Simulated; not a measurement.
# Nudged elastic band of SiNH4Cl2F (part 1 of 2)

SiNH4Cl2F, computed with RKS B3LYP-D4/6-31G*.

The run did not end well. It belongs to a series of runs on one base structure; here: band between the two ends.

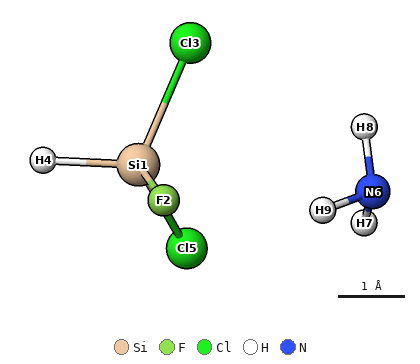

The starting structure (ball-and-stick view, seen at a tilt; atoms are numbered from 1 in the order of the input). Bond lengths as drawn: Cl–Si 2.05 Å, F–Si 1.60 Å, H–N 1.02 Å and H–Si 1.47 Å.

**Input**
```yaml
crystal:
  periodic: [false, false, false]
  atoms:
    - { symbol: Si, position_ang: [-0.220468, 0.385247, -0.220459] }
    - { symbol: F, position_ang: [-0.188124, 0.333584, 1.378442] }
    - { symbol: Cl, position_ang: [1.700153, 0.477778, -0.922805] }
    - { symbol: H, position_ang: [-0.961794, 1.579095, -0.64911] }
    - { symbol: Cl, position_ang: [-1.156553, -1.295749, -0.919199] }
    - { symbol: "N", position_ang: [1.530126, -2.421396, 1.536194] }
    - { symbol: H, position_ang: [0.893393, -2.839324, 0.86012] }
    - { symbol: H, position_ang: [2.246737, -1.935736, 0.999741] }
    - { symbol: H, position_ang: [1.002129, -1.705902, 2.031073] }
basis:
  gaussian: { orbitals: "6-31G*" }
hamiltonian:
  xc: b3lyp
  dispersion: d4
neb:
  order_check: false
  images: 5
  f_tol: 0.03
  max_iterations: 60
  final_atoms:
    - { symbol: Si, position_ang: [0.31191046, -0.44255874, -0.40159917] }
    - { symbol: F, position_ang: [0.03244041, -0.10599664, 2.83342558] }
    - { symbol: Cl, position_ang: [1.85262737, 0.31051748, -1.5528755] }
    - { symbol: H, position_ang: [-0.40057366, 0.69535754, 0.18349424] }
    - { symbol: Cl, position_ang: [-1.03346795, -1.51202839, -1.54512829] }
    - { symbol: "N", position_ang: [0.99439843, -1.54413822, 0.77099127] }
    - { symbol: H, position_ang: [0.64307351, -2.49760706, 0.7274802] }
    - { symbol: H, position_ang: [2.01069554, -1.56259988, 0.81099804] }
    - { symbol: H, position_ang: [0.43449488, -0.76334908, 2.26721065] }
  initial_path:
    images:
      - { positions_ang: [[-0.220468, 0.385247, -0.220459], [-0.188124, 0.333584, 1.378442], [1.700153, 0.477778, -0.922805], [-0.961794, 1.579095, -0.64911], [-1.156553, -1.295749, -0.919199], [1.530126, -2.421396, 1.536194], [0.893393, -2.839324, 0.86012], [2.246737, -1.935736, 0.999741], [1.002129, -1.705902, 2.031073]] }
      - { positions_ang: [[-0.14751584, 0.2587103, -0.14286196], [-0.12397421, 0.21592058, 1.5696818], [1.8017048, 0.32365627, -0.84955159], [-0.87156822, 1.45373056, -0.58485416], [-1.1065386, -1.43832315, -0.85155852], [1.38921102, -2.17516774, 1.24269611], [0.81842564, -2.7752987, 0.78264331], [2.19809712, -1.81133991, 1.00160804], [0.8877573, -1.47429122, 1.92619397]] }
      - { positions_ang: [[-0.07456367, 0.1321736, -0.06526492], [-0.05982443, 0.09825717, 1.76092159], [1.90325659, 0.16953453, -0.77629818], [-0.78134244, 1.32836613, -0.52059833], [-1.05652421, -1.5808973, -0.78391804], [1.24829604, -1.92893948, 0.94919823], [0.74345829, -2.7112734, 0.70516662], [2.14945724, -1.68694382, 1.00347508], [0.77338559, -1.24268043, 1.82131494]] }
      - { positions_ang: [[-0.00161151, 0.0056369, 0.01233212], [0.00432536, -0.01940625, 1.95216139], [2.00480839, 0.0154128, -0.70304477], [-0.69111666, 1.20300169, -0.45634249], [-1.00650981, -1.72347145, -0.71627755], [1.10738105, -1.68271122, 0.65570034], [0.66849093, -2.6472481, 0.62768993], [2.10081736, -1.56254772, 1.00534213], [0.65901389, -1.01106965, 1.71643591]] }
      - { positions_ang: [[0.10289581, -0.14376165, -0.12564498], [0.01369704, -0.04826971, 2.24591612], [1.95408138, 0.11378103, -0.98632168], [-0.59426899, 1.03378697, -0.24306358], [-1.01549586, -1.65299043, -0.99256113], [1.06972018, -1.63652022, 0.69413065], [0.66001846, -2.59736775, 0.66095335], [2.07077675, -1.56256511, 0.94056076], [0.58417422, -0.92849613, 1.90002749]] }
      - { positions_ang: [[0.20740314, -0.2931602, -0.26362207], [0.02306873, -0.07713318, 2.53967085], [1.90335438, 0.21214925, -1.26959859], [-0.49742133, 0.86457226, -0.02978467], [-1.0244819, -1.58250941, -1.26884471], [1.03205931, -1.59032922, 0.73256096], [0.65154599, -2.54748741, 0.69421678], [2.04073615, -1.5625825, 0.8757794], [0.50933455, -0.84592261, 2.08361907]] }
      - { positions_ang: [[0.31191046, -0.44255874, -0.40159917], [0.03244041, -0.10599664, 2.83342558], [1.85262737, 0.31051748, -1.5528755], [-0.40057366, 0.69535754, 0.18349424], [-1.03346795, -1.51202839, -1.54512829], [0.99439843, -1.54413822, 0.77099127], [0.64307351, -2.49760706, 0.7274802], [2.01069554, -1.56259988, 0.81099804], [0.43449488, -0.76334908, 2.26721065]] }
```

Run on 2 threads of Arm Neoverse N1, 54 GiB of memory available, shared host.

Command:
```bash
dft run input.yaml --threads 2 --pin off --max-ram 3072MiB --backend cpu --events-out ev --progress --plain --runs-dir out
```

**What the program printed**
```
Engine: dft, aarch64-unknown-linux-gnu
Functional definition: B3LYP
  parameter a0 = 0.2
  parameter ax = 0.72
  parameter ac = 0.81
  exchange = (1 - a0 - ax)*slater_x + ax*b88_x + a0*exact_x
  correlation = (1 - ac)*vwn_rpa_c + ac*lyp_c
984 factors; integrals over basis functions are off by at most 4.2e-4 eV
mean field evaluation 1: about -37192.6465 eV, gradient 5.8e1 eV
mean field evaluation 2: about -37183.9800 eV, gradient 8.6e1 eV
mean field evaluation 4: about -37198.9535 eV, gradient 2.8e0 eV
mean field evaluation 8: about -37198.9902 eV, gradient 2.7e-2 eV
mean field -37198.99021228 eV, -1367.0376759200 hartree, gradient 1.8e-5 eV, S^2 0.000000; 0 other end points of the search recorded, 0 dependent functions left out
the calculation of the forces begins
reference -37198.99045948 eV, -1367.0376850044 hartree; 34, 34 occupied and 61, 61 virtual orbitals, 984 factors
984 factors; integrals over basis functions are off by at most 6.4e-4 eV
mean field evaluation 16: about -37192.1892 eV, gradient 5.8e1 eV
mean field -37198.10963344 eV, -1367.0053152446 hartree, gradient 7.0e-5 eV, S^2 0.000000; 0 other end points of the search recorded, 0 dependent functions left out
[... from here on the field's lines of each further geometry are left out, up to the last ...]
NEB iter   1: max|band force component| = 5.793e0 eV/Å  barrier→ = 4.1913 eV  barrier← = 3.3313 eV  Δτ_max = 0.2000 Å  (181 SCF iters)
NEB iter   2: max|band force component| = 4.102e0 eV/Å  barrier→ = 1.9745 eV  barrier← = 1.1144 eV  Δτ_max = 0.2000 Å  (156 SCF iters)
NEB iter   3: max|band force component| = 3.020e0 eV/Å  barrier→ = 1.4528 eV  barrier← = 0.5928 eV  Δτ_max = 0.1979 Å  (143 SCF iters)
NEB iter   4: max|band force component| = 1.176e0 eV/Å  barrier→ = 1.4268 eV  barrier← = 0.5668 eV  Δτ_max = 0.2000 Å  (141 SCF iters)
NEB iter   5: max|band force component| = 2.240e0 eV/Å  barrier→ = 1.3349 eV  barrier← = 0.4749 eV  Δτ_max = 0.1015 Å  (144 SCF iters)
NEB iter   6: max|band force component| = 1.655e0 eV/Å  barrier→ = 1.1820 eV  barrier← = 0.3220 eV  Δτ_max = 0.1006 Å  (137 SCF iters)
NEB iter   7: max|band force component| = 6.098e-1 eV/Å  barrier→ = 1.1584 eV  barrier← = 0.2984 eV  Δτ_max = 0.2000 Å  (139 SCF iters)
NEB iter   8: max|band force component| = 4.342e0 eV/Å  barrier→ = 1.2156 eV  barrier← = 0.3556 eV  Δτ_max = 0.1001 Å  (143 SCF iters)
NEB iter   9: max|band force component| = 8.137e-1 eV/Å  barrier→ = 1.1675 eV  barrier← = 0.3075 eV  Δτ_max = 0.1983 Å  (138 SCF iters)
NEB iter  10: max|band force component| = 7.809e-1 eV/Å  barrier→ = 1.0647 eV  barrier← = 0.2047 eV  Δτ_max = 0.1961 Å  (134 SCF iters)
NEB iter  11: max|band force component| = 9.139e-1 eV/Å  barrier→ = 0.9422 eV  barrier← = 0.0822 eV  Δτ_max = 0.1000 Å  (136 SCF iters)
NEB iter  12: max|band force component| = 5.493e-1 eV/Å  barrier→ = 0.8763 eV  barrier← = 0.0163 eV  Δτ_max = 0.1010 Å  (141 SCF iters)
NEB iter  13: max|band force component| = 2.680e-1 eV/Å  barrier→ = 0.8308 eV  barrier← = -0.0293 eV  CI = image 5  Δτ_max = 0.2000 Å  (140 SCF iters)
NEB iter  14: max|band force component| = 5.401e-1 eV/Å  barrier→ = 0.8133 eV  barrier← = -0.0467 eV  CI = image 5  Δτ_max = 0.1008 Å  (137 SCF iters)
NEB iter  15: max|band force component| = 4.412e-1 eV/Å  barrier→ = 0.8153 eV  barrier← = -0.0448 eV  CI = image 5  Δτ_max = 0.1000 Å  (128 SCF iters)
NEB iter  16: max|band force component| = 5.749e-1 eV/Å  barrier→ = 0.8141 eV  barrier← = -0.0459 eV  CI = image 5  Δτ_max = 0.0998 Å  (126 SCF iters)
NEB iter  17: max|band force component| = 4.847e-1 eV/Å  barrier→ = 0.8224 eV  barrier← = -0.0376 eV  CI = image 5  Δτ_max = 0.1966 Å  (134 SCF iters)
NEB iter  18: max|band force component| = 3.778e-1 eV/Å  barrier→ = 0.8243 eV  barrier← = -0.0358 eV  CI = image 5  Δτ_max = 0.1946 Å  (129 SCF iters)
NEB iter  19: max|band force component| = 6.790e-1 eV/Å  barrier→ = 0.8538 eV  barrier← = -0.0063 eV  CI = image 5  Δτ_max = 0.0989 Å  (132 SCF iters)
NEB iter  20: max|band force component| = 3.996e-1 eV/Å  barrier→ = 0.8742 eV  barrier← = 0.0141 eV  CI = image 5  Δτ_max = 0.1005 Å  (133 SCF iters)
NEB iter  21: max|band force component| = 2.779e-1 eV/Å  barrier→ = 0.9012 eV  barrier← = 0.0412 eV  CI = image 5  Δτ_max = 0.1001 Å  (123 SCF iters)
NEB iter  22: max|band force component| = 3.047e-1 eV/Å  barrier→ = 0.9261 eV  barrier← = 0.0660 eV  CI = image 5  Δτ_max = 0.0501 Å  (130 SCF iters)
NEB iter  23: max|band force component| = 2.967e-1 eV/Å  barrier→ = 0.9411 eV  barrier← = 0.0811 eV  CI = image 5  Δτ_max = 0.0502 Å  (123 SCF iters)
NEB iter  24: max|band force component| = 3.171e-1 eV/Å  barrier→ = 0.9533 eV  barrier← = 0.0932 eV  CI = image 5  Δτ_max = 0.1002 Å  (130 SCF iters)
NEB iter  25: max|band force component| = 3.377e-1 eV/Å  barrier→ = 0.9940 eV  barrier← = 0.1340 eV  CI = image 5  Δτ_max = 0.1011 Å  (121 SCF iters)
NEB iter  26: max|band force component| = 5.025e-1 eV/Å  barrier→ = 1.0212 eV  barrier← = 0.1612 eV  CI = image 5  Δτ_max = 0.2000 Å  (131 SCF iters)
NEB iter  27: max|band force component| = 6.471e-1 eV/Å  barrier→ = 1.1579 eV  barrier← = 0.2979 eV  CI = image 5  Δτ_max = 0.1004 Å  (129 SCF iters)
NEB iter  28: max|band force component| = 4.999e-1 eV/Å  barrier→ = 1.1250 eV  barrier← = 0.2650 eV  CI = image 5  Δτ_max = 0.1005 Å  (133 SCF iters)
NEB iter  29: max|band force component| = 5.327e-1 eV/Å  barrier→ = 1.0689 eV  barrier← = 0.2089 eV  CI = image 5  Δτ_max = 0.0993 Å  (133 SCF iters)
NEB iter  30: max|band force component| = 1.090e0 eV/Å  barrier→ = 1.1470 eV  barrier← = 0.2870 eV  CI = image 5  Δτ_max = 0.0502 Å  (131 SCF iters)
NEB iter  31: max|band force component| = 9.899e-1 eV/Å  barrier→ = 1.1189 eV  barrier← = 0.2589 eV  CI = image 5  Δτ_max = 0.1007 Å  (131 SCF iters)
NEB iter  32: max|band force component| = 1.299e0 eV/Å  barrier→ = 1.0886 eV  barrier← = 0.2285 eV  CI = image 5  Δτ_max = 0.2000 Å  (131 SCF iters)
NEB iter  33: max|band force component| = 1.470e0 eV/Å  barrier→ = 1.1868 eV  barrier← = 0.3268 eV  CI = image 5  Δτ_max = 0.2000 Å  (138 SCF iters)
NEB iter  34: max|band force component| = 6.057e0 eV/Å  barrier→ = 1.1525 eV  barrier← = 0.2924 eV  CI = image 4  Δτ_max = 0.2000 Å  (138 SCF iters)
NEB iter  35: max|band force component| = 8.269e0 eV/Å  barrier→ = 1.3685 eV  barrier← = 0.5085 eV  CI = image 4  Δτ_max = 0.2000 Å  (136 SCF iters)
NEB iter  36: max|band force component| = 7.176e0 eV/Å  barrier→ = 1.6297 eV  barrier← = 0.7697 eV  CI = image 4  Δτ_max = 0.2000 Å  (142 SCF iters)
NEB iter  37: max|band force component| = 7.056e0 eV/Å  barrier→ = 1.8873 eV  barrier← = 1.0272 eV  CI = image 4  Δτ_max = 0.2000 Å  (142 SCF iters)
NEB iter  38: max|band force component| = 2.310e0 eV/Å  barrier→ = 2.0788 eV  barrier← = 1.2188 eV  CI = image 5  Δτ_max = 0.1945 Å  (139 SCF iters)
NEB iter  39: max|band force component| = 5.831e0 eV/Å  barrier→ = 1.6555 eV  barrier← = 0.7955 eV  CI = image 4  Δτ_max = 0.1981 Å  (138 SCF iters)
NEB iter  40: max|band force component| = 2.439e0 eV/Å  barrier→ = 1.9828 eV  barrier← = 1.1228 eV  CI = image 5  Δτ_max = 0.2000 Å  (139 SCF iters)
NEB iter  41: max|band force component| = 1.862e0 eV/Å  barrier→ = 1.8477 eV  barrier← = 0.9877 eV  CI = image 5  Δτ_max = 0.2000 Å  (135 SCF iters)
NEB iter  42: max|band force component| = 4.347e0 eV/Å  barrier→ = 1.6068 eV  barrier← = 0.7467 eV  CI = image 5  Δτ_max = 0.0997 Å  (139 SCF iters)
NEB iter  43: max|band force component| = 1.430e0 eV/Å  barrier→ = 1.5076 eV  barrier← = 0.6476 eV  CI = image 5  Δτ_max = 0.1991 Å  (132 SCF iters)
NEB iter  44: max|band force component| = 1.117e0 eV/Å  barrier→ = 1.3118 eV  barrier← = 0.4518 eV  CI = image 5  Δτ_max = 0.1993 Å  (131 SCF iters)
NEB iter  45: max|band force component| = 8.435e-1 eV/Å  barrier→ = 1.1641 eV  barrier← = 0.3041 eV  CI = image 5  Δτ_max = 0.2000 Å  (130 SCF iters)
NEB iter  46: max|band force component| = 6.639e-1 eV/Å  barrier→ = 1.1165 eV  barrier← = 0.2564 eV  CI = image 5  Δτ_max = 0.1957 Å  (132 SCF iters)
NEB iter  47: max|band force component| = 4.089e-1 eV/Å  barrier→ = 1.0673 eV  barrier← = 0.2072 eV  CI = image 5  Δτ_max = 0.1915 Å  (141 SCF iters)
NEB iter  48: max|band force component| = 3.557e-1 eV/Å  barrier→ = 1.0297 eV  barrier← = 0.1697 eV  CI = image 5  Δτ_max = 0.1005 Å  (133 SCF iters)
NEB iter  49: max|band force component| = 3.434e-1 eV/Å  barrier→ = 1.0193 eV  barrier← = 0.1592 eV  CI = image 5  Δτ_max = 0.2000 Å  (129 SCF iters)
NEB iter  50: max|band force component| = 3.506e-1 eV/Å  barrier→ = 1.0004 eV  barrier← = 0.1404 eV  CI = image 5  Δτ_max = 0.0999 Å  (142 SCF iters)
NEB iter  51: max|band force component| = 1.977e-1 eV/Å  barrier→ = 0.9993 eV  barrier← = 0.1393 eV  CI = image 5  Δτ_max = 0.1993 Å  (130 SCF iters)
NEB iter  52: max|band force component| = 2.696e-1 eV/Å  barrier→ = 1.0294 eV  barrier← = 0.1693 eV  CI = image 5  Δτ_max = 0.1002 Å  (130 SCF iters)
NEB iter  53: max|band force component| = 3.255e-1 eV/Å  barrier→ = 1.0342 eV  barrier← = 0.1741 eV  CI = image 5  Δτ_max = 0.0901 Å  (134 SCF iters)
NEB iter  54: max|band force component| = 3.675e-1 eV/Å  barrier→ = 1.0341 eV  barrier← = 0.1741 eV  CI = image 5  Δτ_max = 0.0445 Å  (132 SCF iters)
NEB iter  55: max|band force component| = 3.198e-1 eV/Å  barrier→ = 1.0243 eV  barrier← = 0.1643 eV  CI = image 5  Δτ_max = 0.0899 Å  (133 SCF iters)
NEB iter  56: max|band force component| = 3.122e-1 eV/Å  barrier→ = 1.0205 eV  barrier← = 0.1605 eV  CI = image 5  Δτ_max = 0.1746 Å  (133 SCF iters)
NEB iter  57: max|band force component| = 1.678e-1 eV/Å  barrier→ = 1.0182 eV  barrier← = 0.1581 eV  CI = image 5  Δτ_max = 0.1144 Å  (142 SCF iters)
NEB iter  58: max|band force component| = 1.663e-1 eV/Å  barrier→ = 1.0073 eV  barrier← = 0.1472 eV  CI = image 5  Δτ_max = 0.0891 Å  (137 SCF iters)
NEB iter  59: max|band force component| = 1.888e-1 eV/Å  barrier→ = 0.9977 eV  barrier← = 0.1377 eV  CI = image 5  Δτ_max = 0.0455 Å  (129 SCF iters)
the calculation of the forces begins
reference -37198.02368682 eV, -1367.0021567646 hartree; 34, 34 occupied and 61, 61 virtual orbitals, 984 factors
these checks for a lower state are left out or cut short: starts, cluster_reference, orbital_swaps, neighbouring_geometries, increment
982 factors; integrals over basis functions are off by at most 6.6e-4 eV
mean field -37197.97146986 eV, -1367.0002378268 hartree, gradient 1.5e-5 eV, S^2 0.000000; 0 other end points of the search recorded, 0 dependent functions left out
the calculation of the forces begins
reference -37197.97170495 eV, -1367.0002464662 hartree; 34, 34 occupied and 61, 61 virtual orbitals, 982 factors
NEB iter  60: max|band force component| = 2.024e-1 eV/Å  barrier→ = 0.9942 eV  barrier← = 0.1342 eV  CI = image 5  Δτ_max = 0.0453 Å  (118 SCF iters)
```

The B3LYP-D4/6-31G* path search behind this (9 atoms in its input) lasted 25 min of wall time on 2 threads of Arm Neoverse N1. The machine was shared with other jobs. The program was a development build.
